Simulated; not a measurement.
**What a change does: single-point calculation on SiSbPNH7**

System: SiSbPNH7, SMILES [SiH3]P[NH][SbH2].
Method of the first run: RKS B3LYP-D4/def2-SVP.

Text and figures count atoms from 1; the logs count them from 0 in places.

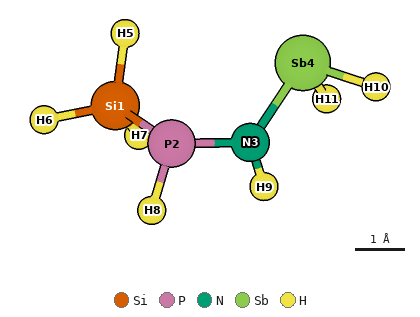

The input geometry (ball-and-stick view, seen at a tilt; atoms are numbered from 1 in the order of the input). Sticks mark near contacts. Bond lengths as drawn: H–N 1.02 Å, H–P 1.44 Å, H–Sb 1.73 to 1.74 Å, H–Si 1.49 to 1.50 Å, N–P 1.73 Å, N–Sb 2.08 Å and P–Si 2.28 Å.

## The input, the first run
```yaml
crystal:
  periodic: [false, false, false]
  atoms:
    - { symbol: Si, position_ang: [-0.796356, 1.905622, 0.073281] }
    - { symbol: P, position_ang: [0.979264, 0.749698, 0.915057] }
    - { symbol: "N", position_ang: [1.004889, -0.608966, -0.151024] }
    - { symbol: Sb, position_ang: [1.247437, -0.612974, -2.212101] }
    - { symbol: H, position_ang: [-0.358727, 2.592579, -1.17609] }
    - { symbol: H, position_ang: [-1.250484, 2.927906, 1.064262] }
    - { symbol: H, position_ang: [-1.943052, 1.007941, -0.266393] }
    - { symbol: H, position_ang: [0.268023, 0.255967, 2.064054] }
    - { symbol: H, position_ang: [0.502652, -1.406586, 0.230473] }
    - { symbol: H, position_ang: [2.266583, -2.011488, -2.237615] }
    - { symbol: H, position_ang: [-0.126241, -1.616541, -2.556527] }
basis:
  gaussian: { orbitals: def2-SVP }
hamiltonian:
  xc: { name: B3LYP }
  dispersion: d4
output:
  forces: true
```

Launched with:
```bash
dft run input.yaml --threads 1 --pin off --max-ram 2560MiB --backend cpu --events-out ev --progress --plain --runs-dir out
```

Hardware: 1 thread of Intel Xeon (Sapphire Rapids), 64 GiB of memory available, shared host.

## Output (the first run)
```
Engine: dft, x86_64-unknown-linux-gnu
Functional definition: B3LYP
  parameter a0 = 0.2
  parameter ax = 0.72
  parameter ac = 0.81
  exchange = (1 - a0 - ax)*slater_x + ax*b88_x + a0*exact_x
  correlation = (1 - ac)*vwn_rpa_c + ac*lyp_c
1163 factors; integrals over basis functions are off by at most 1.2e-3 eV
mean field evaluation 1: about -25297.8254 eV, gradient 5.3e1 eV
mean field evaluation 2: about -25265.4865 eV, gradient 1.2e2 eV
mean field evaluation 4: about -25303.5429 eV, gradient 5.1e0 eV
mean field evaluation 8: about -25303.7185 eV, gradient 2.4e-1 eV
mean field evaluation 16: about -25303.7187 eV, gradient 4.5e-5 eV
mean field -25303.71866614 eV, -929.8945095042 hartree, gradient 4.5e-5 eV, S^2 0.000000; 0 other end points of the search recorded, 0 dependent functions left out
the calculation of the forces begins
reference -25303.71896497 eV, -929.8945204860 hartree; 33, 33 occupied and 78, 78 virtual orbitals, 1163 factors
Total energy: -25304.25569308 eV, -929.9142448802 hartree
Atom 0 at    -0.796356     1.905622     0.073281 Å, force    -0.238719     0.061283     0.316261 eV/Å
Atom 1 at     0.979264     0.749698     0.915057 Å, force     0.461286     0.929454     0.009342 eV/Å
Atom 2 at     1.004889    -0.608966    -0.151024 Å, force    -0.210824    -0.739600     0.165979 eV/Å
Atom 3 at     1.247437    -0.612974    -2.212101 Å, force     0.092328     0.071457     0.119548 eV/Å
Atom 4 at    -0.358727     2.592579    -1.176090 Å, force     0.020235    -0.020264    -0.027290 eV/Å
Atom 5 at    -1.250484     2.927906     1.064262 Å, force    -0.043797     0.093215    -0.057517 eV/Å
Atom 6 at    -1.943052     1.007941    -0.266393 Å, force    -0.014370    -0.006076    -0.036878 eV/Å
Atom 7 at     0.268023     0.255967     2.064054 Å, force    -0.036120    -0.256166    -0.314678 eV/Å
Atom 8 at     0.502652    -1.406586     0.230473 Å, force    -0.047393    -0.153361    -0.230236 eV/Å
Atom 9 at     2.266583    -2.011488    -2.237615 Å, force    -0.007024    -0.023811     0.005846 eV/Å
Atom 10 at    -0.126241    -1.616541    -2.556527 Å, force     0.024398     0.043869     0.049624 eV/Å
Dipole moment:    -0.121545    -0.240009    -0.140545 e Å
```

The input of the second run differs as follows (lines with − go, lines with + come):
```diff
-    - { symbol: Sb, position_ang: [1.247437, -0.612974, -2.212101] }
+    - { symbol: Sb, position_ang: [-0.531564, -1.323693, -1.349089] }
-    - { symbol: H, position_ang: [0.502652, -1.406586, 0.230473] }
-    - { symbol: H, position_ang: [2.266583, -2.011488, -2.237615] }
-    - { symbol: H, position_ang: [-0.126241, -1.616541, -2.556527] }
+    - { symbol: H, position_ang: [1.702773, -1.297135, 0.119831] }
+    - { symbol: H, position_ang: [-0.982246, -2.59661, -0.266629] }
+    - { symbol: H, position_ang: [-1.774375, -0.318272, -0.672838] }
```

Predict how the results change.

With the same method and basis, the second run lies 11.6 kcal/mol higher. The largest force goes from 1.038 to 1.090 eV/Å.

## Output (the second run)
```
Engine: dft, x86_64-unknown-linux-gnu
Functional definition: B3LYP
  parameter a0 = 0.2
  parameter ax = 0.72
  parameter ac = 0.81
  exchange = (1 - a0 - ax)*slater_x + ax*b88_x + a0*exact_x
  correlation = (1 - ac)*vwn_rpa_c + ac*lyp_c
1166 factors; integrals over basis functions are off by at most 1.2e-3 eV
mean field evaluation 1: about -25297.2710 eV, gradient 5.3e1 eV
mean field evaluation 2: about -25269.1910 eV, gradient 1.1e2 eV
mean field evaluation 4: about -25302.9569 eV, gradient 5.9e0 eV
mean field evaluation 8: about -25303.1730 eV, gradient 2.3e-1 eV
mean field evaluation 16: about -25303.1732 eV, gradient 6.0e-5 eV
mean field -25303.17315576 eV, -929.8744623673 hartree, gradient 2.8e-5 eV, S^2 0.000000; 0 other end points of the search recorded, 0 dependent functions left out
the calculation of the forces begins
reference -25303.17343409 eV, -929.8744725958 hartree; 33, 33 occupied and 78, 78 virtual orbitals, 1166 factors
Total energy: -25303.75468952 eV, -929.8958333388 hartree
Atom 0 at    -0.796356     1.905622     0.073281 Å, force    -0.066678     0.704767     0.430171 eV/Å
Atom 1 at     0.979264     0.749698     0.915057 Å, force     0.136671     0.022444     0.061218 eV/Å
Atom 2 at     1.004889    -0.608966    -0.151024 Å, force    -0.133982     0.393240    -0.056349 eV/Å
Atom 3 at    -0.531564    -1.323693    -1.349089 Å, force     0.068361    -1.031950    -0.342850 eV/Å
Atom 4 at    -0.358727     2.592579    -1.176090 Å, force     0.000027    -0.046062    -0.074038 eV/Å
Atom 5 at    -1.250484     2.927906     1.064262 Å, force     0.176814     0.025220     0.038978 eV/Å
Atom 6 at    -1.943052     1.007941    -0.266393 Å, force    -0.086998     0.886590     0.346844 eV/Å
Atom 7 at     0.268023     0.255967     2.064054 Å, force    -0.331892     0.097390     0.153787 eV/Å
Atom 8 at     1.702773    -1.297135     0.119831 Å, force     0.096588    -0.014349    -0.206034 eV/Å
Atom 9 at    -0.982246    -2.596610    -0.266629 Å, force    -0.107745    -0.154064    -0.017711 eV/Å
Atom 10 at    -1.774375    -0.318272    -0.672838 Å, force     0.248833    -0.883225    -0.334015 eV/Å
Dipole moment:    -0.152755    -0.199232    -0.075226 e Å
```

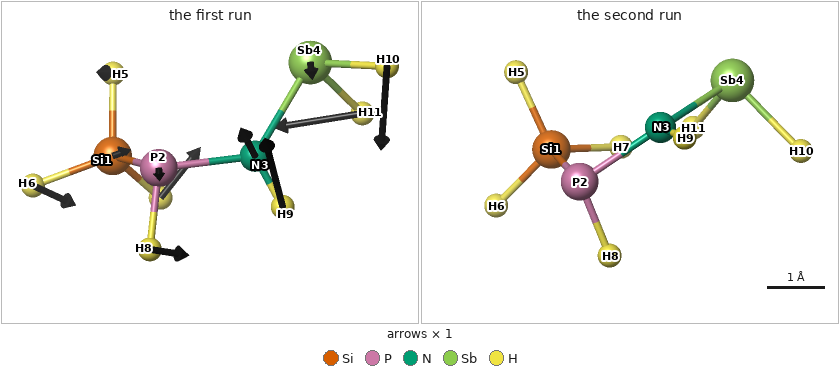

The two input geometries at one scale (ball-and-stick view, seen at a tilt). The black arrows on the first give the shifts of the atoms after the best rigid fit, at true length. The atom that moves furthest after the best rigid fit is H9 (1.98 Å). By element the largest moves are H 1.98 Å, N 0.77 Å, Si 0.35 Å, Sb 0.33 Å, P 0.24 Å.

## The two runs side by side

| quantity | the first run | the second run |
| --- | --- | --- |
| outcome | converged | converged |
| total energy (hartree) | −929.914245 | −929.895833 |
| largest force (eV/Å) | 1.038 | 1.090 |
| basis functions | 111 | 111 |
| wall time (shared host) | 4.8 s | 5.1 s |
